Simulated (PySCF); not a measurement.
**Run report: C₄H₈Si₂, NMR shielding calculation**

- system: C₄H₈Si₂
- method: GIAO OPBE/pcseg-1 NMR shielding, non-relativistic, gas phase (PySCF 2.14.0)

Some settings of this run were made unusual or wrong on purpose. The geometry comes from this level: GFN2-xTB. Figures and captions count atoms from 1; the log counts them from 0 in places.

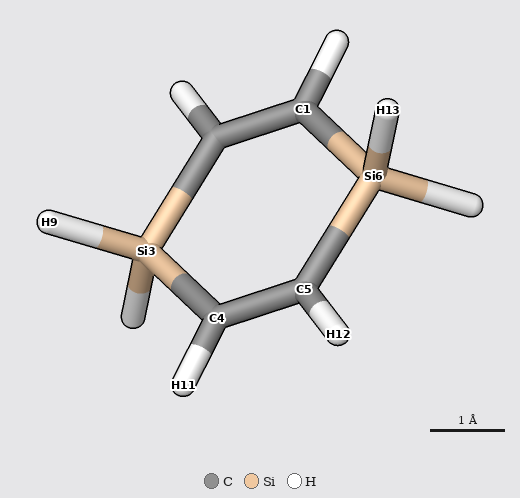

The structure as given in the input (stick view, seen at a tilt; atoms are numbered from 1 in the order of the input). Bond lengths as drawn: C–C 1.33 Å, C–H 1.09 Å, C–Si 1.88 Å and H–Si 1.47 Å.

Input
```
{"job": {"kind": "nmr", "xc": "OPBE", "basis": "pcseg-1", "pop": false, "scf": {"damp": 0.9, "max_cycle": 82}}, "charge": 0, "multiplicity": 1}
C     -0.095635     1.653852     0.249076
C      1.149524     1.184161     0.288842
Si     1.634172    -0.616935     0.051633
C      0.095753    -1.653741    -0.254942
C     -1.149360    -1.183799    -0.293685
Si    -1.634869     0.616721    -0.052652
H     -0.258238     2.717792     0.400132
H      1.965725     1.878376     0.471470
H      2.544906    -0.734115    -1.099737
H      2.322685    -1.104668     1.258744
H      0.258716    -2.717290    -0.409245
H     -1.965257    -1.877689    -0.478622
H     -2.328934     1.104584    -1.256804
H     -2.539866     0.732278     1.103623
```

The first line tells a small driver script what to run in PySCF; the rest is the geometry in Å.

Hardware: 1 CPU thread, shared host.

Launch command:
```bash
OMP_NUM_THREADS=1 python <driver script> task.json out
```

What the program printed
```
damping 0.90 in the first 6 cycles
final grid: 111664 points
cycle   1  E = -735.8995378387  dE =  3.853e-01  |g| = 4.589e-01  |ddm| = 3.981e+00
cycle   2  E = -735.9250080667  dE = -2.547e-02  |g| = 3.516e-01  |ddm| = 1.220e-01
cycle   3  E = -735.9398796987  dE = -1.487e-02  |g| = 2.706e-01  |ddm| = 9.443e-02
cycle   4  E = -735.9486126599  dE = -8.733e-03  |g| = 2.098e-01  |ddm| = 7.316e-02
cycle   5  E = -735.9537904266  dE = -5.178e-03  |g| = 1.640e-01  |ddm| = 5.693e-02
cycle   6  E = -735.9486371661  dE =  5.153e-03  |g| = 2.171e-01  |ddm| = 4.795e-01
cycle   7  E = -735.9275602023  dE =  2.108e-02  |g| = 3.438e-01  |ddm| = 6.759e-01
cycle   8  E = -735.9623154740  dE = -3.476e-02  |g| = 1.207e-02  |ddm| = 4.328e-01
cycle   9  E = -735.9623725906  dE = -5.712e-05  |g| = 2.658e-03  |ddm| = 2.905e-02
cycle  10  E = -735.9623747637  dE = -2.173e-06  |g| = 8.159e-04  |ddm| = 6.483e-03
cycle  11  E = -735.9623750058  dE = -2.421e-07  |g| = 6.556e-05  |ddm| = 1.588e-03
cycle  12  E = -735.9623750061  dE = -2.963e-10  |g| = 6.782e-05  |ddm| = 1.673e-04
cycle  13  E = -735.9623750074  dE = -1.294e-09  |g| = 1.046e-05  |ddm| = 7.499e-05
cycle  14  E = -735.9623750074  dE = -3.183e-11  |g| = 3.549e-06  |ddm| = 1.372e-05
converged SCF energy = -735.9623750074

GIAO shielding tensors (ppm)
atom      isotropic    diamagn.    paramagn.     s11        s22        s33       span
  0 C       50.318     256.168    -205.850    -53.141     20.382    183.713    236.854
  1 C       50.332     256.181    -205.849    -53.121     20.435    183.682    236.804
  2 Si     408.273     881.745    -473.472    389.492    405.968    429.359     39.867
  3 C       50.310     256.175    -205.865    -53.162     20.419    183.673    236.835
  4 C       50.329     256.175    -205.846    -53.114     20.401    183.700    236.813
  5 Si     408.196     881.742    -473.546    389.470    405.915    429.204     39.734
  6 H       24.390      29.819      -5.429     23.223     23.761     26.185      2.962
  7 H       24.387      29.820      -5.433     23.219     23.761     26.179      2.960
  8 H       27.109      29.201      -2.092     24.501     25.009     31.816      7.314
  9 H       27.107      29.201      -2.094     24.508     25.000     31.813      7.306
 10 H       24.386      29.816      -5.430     23.220     23.759     26.179      2.960
 11 H       24.389      29.818      -5.429     23.222     23.761     26.183      2.961
 12 H       27.103      29.195      -2.092     24.498     25.003     31.809      7.311
 13 H       27.104      29.198      -2.094     24.505     24.997     31.810      7.305
```

What the run reported

| quantity | value |
| --- | --- |
| outcome | converged |
| total energy | −735.962375 hartree |
| HOMO | −6.68 eV |
| LUMO | −1.72 eV |
| dipole moment | 0.00 D |
| isotropic shielding, C | 50.3 ppm |
| isotropic shielding, Si | 408.2 to 408.3 ppm |
| isotropic shielding, H | 24.4 to 27.1 ppm |
| wall time | 15 s |
| peak memory | 0.77 GiB |

What went wrong

Some settings of this run were drawn to be unusual or wrong. It converged; results that depend on the unusual settings are not reference values.

Hardware: one thread of Intel Xeon 6975P-C. The machine was shared with other jobs.
